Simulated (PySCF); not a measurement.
# C7H14F2Si: what the fields show

```xyz
24

C     0.0194   -1.9400    0.7397
C     0.1059   -0.6523   -0.0824
C     1.4187    0.0212    0.1971
C     2.3761    0.2338   -0.6950
Si    4.0294    1.0457   -0.3305
C    -1.0323    0.3284    0.2524
C    -2.4155   -0.1100   -0.2250
C    -3.4561    0.9977   -0.1760
F    -2.8694   -1.1667    0.5180
F    -2.3458   -0.6002   -1.5009
H     0.0304   -1.7131    1.8042
H    -0.8887   -2.4900    0.5120
H     0.8721   -2.5766    0.5131
H     0.0495   -0.9016   -1.1469
H     1.5594    0.3262    1.2269
H     2.1976   -0.0904   -1.7148
H     4.1623    2.2497   -1.1565
H     5.1088    0.1107   -0.6586
H     4.0929    1.4066    1.0866
H    -0.8145    1.2892   -0.2187
H    -1.0882    0.4759    1.3325
H    -4.4223    0.5927   -0.4679
H    -3.5226    1.3920    0.8334
H    -3.1789    1.7907   -0.8637
```

Geometry: GFN2-xTB.

All numbers below come from PBE0/pcSseg-1, SCF density, gas phase, non-relativistic in PySCF 2.14.0.

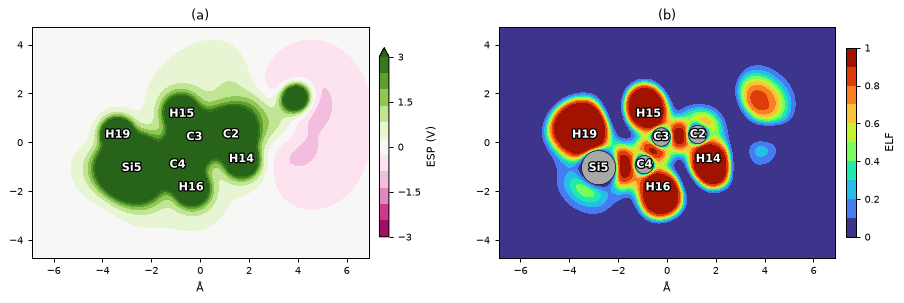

Figure 1. (a) molecular electrostatic potential; (b) electron localisation function on the plane of atoms C2, C3 and H15. Grey discs cover the atomic cores in the ELF map.

### Describe what can be read from this map.

- The plane passes through C, Si and H nuclei.
- C–C (1.33 Å): the ELF peaks at about 0.90 between the atoms; a short, multiple covalent bond.
- C–Si (1.88 Å): the ELF peaks at about 0.95 between the atoms: a covalent bond.
- C–H (1.08 Å): the ELF climbs to about 1 towards the hydrogen, as it does in any bond to H; a covalent bond by its length.
- C–C (1.50 Å): the ELF peaks at about 0.95 between the atoms, as expected for localised, covalent bonding.
- Si–H (1.46 Å): the ELF climbs to about 1 towards the hydrogen.
- The ELF also peaks beside F9, away from the bonds: lone-pair regions.
- In this plane, outside the dense part of the molecule, the potential is most negative (−1.0 V) near F9, which lies off the plane.

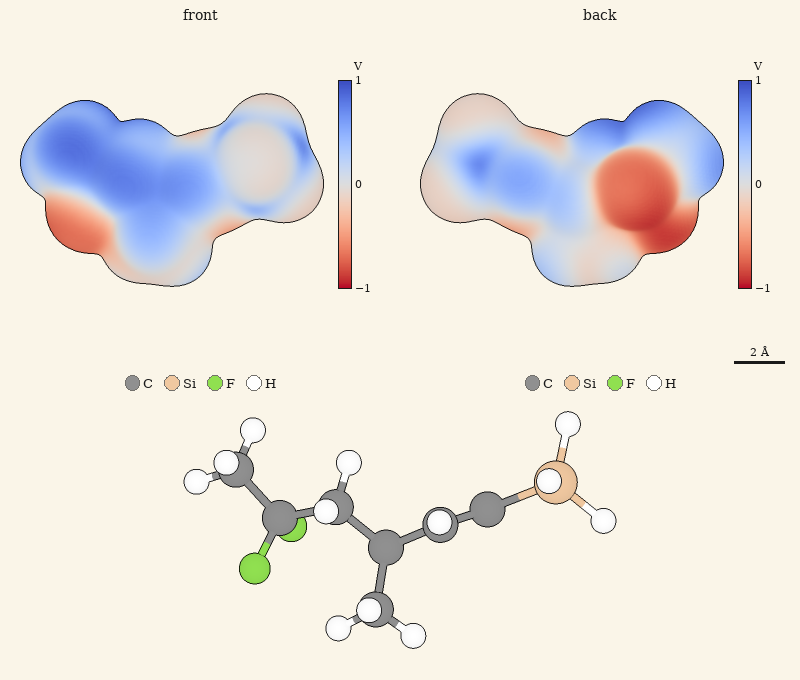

Figure 2. The electrostatic potential painted on the density surface at 0.001 e/bohr³, seen from the front and from behind; the colour scale runs from red (negative) to blue (positive). The bare structure is drawn below in the same view.

### Which sites attract a positive test charge, and which a negative one?

A positive charge is drawn to the negative regions and a negative charge to the positive ones. The most negative region (about −0.9 V) lies over F9 and F10, the most positive (about +0.8 V) over H20, H23 and H24.

### What dipole moment does the calculation give?

Its dipole moment is 1.79 D.

Time and hardware: the PBE0/pcSseg-1 NMR shielding run behind this (24 atoms in its input) took 79 s of wall time on one thread of Arm Neoverse V1, with a peak memory of 1.2 GiB. The host was shared with other jobs, which can slow a run.
